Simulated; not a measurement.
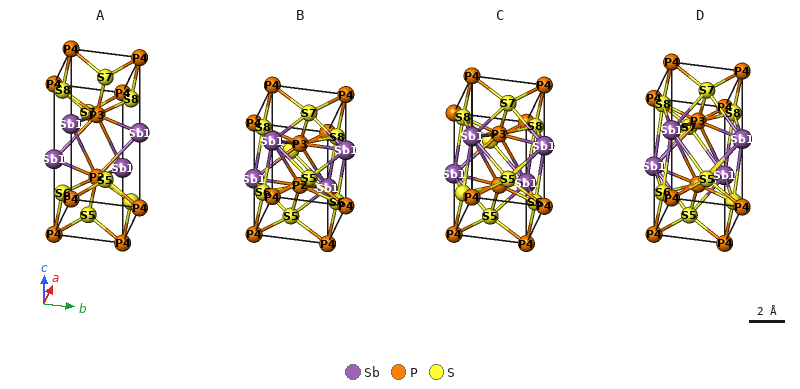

4 geometries from one relaxation of crystalline SbP₃S₄ (built on the RbZn4As3 type) (coarse preliminary run), in shuffled order. The picture is a ball-and-stick view of the cell of the calculation, seen from a free direction.

Case: RbZn4As3 type (P4/mmm, No. 123).

Theory: DFT PBE, scalar-relativistic, plane waves, PAW. Settings: plane-wave cutoff 420 eV; k-point mesh 4 × 4 × 2; occupations gaussian; smearing width 0.1 eV; no spin polarisation; cell and atoms relaxed; force threshold 0.04 eV/Å; at most 70 steps.

**Order the frames from highest to lowest energy.**

A, D, C, B. They are steps 0, 2, 4, 9, at +257 meV per atom, +103 meV per atom, +41.0 meV per atom relative to the last. The largest moves relative to the cell, 0.37 Å, are those of S5, S6, S7 and S8. S5 goes along +c. Largest moves by element: S 0.37 Å, P 0.15 Å. Sb stays in place. The volume changes by −14.5 %, with a = b 4.138 → 4.444 Å (+7.4 %), c 10.271 → 7.612 Å (−25.9 %). Some distances before and after: P2–P3 4.266 → 2.856 Å, Sb1–S5 4.067 → 3.147 Å, Sb1–P2 3.621 → 3.451 Å, P2–S5 2.480 → 2.362 Å. Bond angles that change, for instance: S5–P2–S5 113.0° → 140.4°, P2–S6–P2 113.0° → 140.4°, S5–P2–S6 72.3° → 83.4°. The space group stays P4/mmm (No. 123). After 7 accepted moves (9 points after the start) the energy has fallen by 257 meV per atom. The largest force component goes from 1.2 to 0.01 eV/Å. Pressure: −3.17 GPa at the start and −0.18 GPa at the end. The line search rejected the trial step at point 6 of the run, counted from 0. At 1 point the geometry stayed and the basis and grid were re-selected for the new cell (energy shift of 0.4 meV per atom at most each time). Cost: 58 s on 1 thread of Arm Neoverse V1, on a shared host, peak memory 0.42 GiB.

Limits of the set-up: the k-point mesh may be coarse for a cell with partly filled bands.
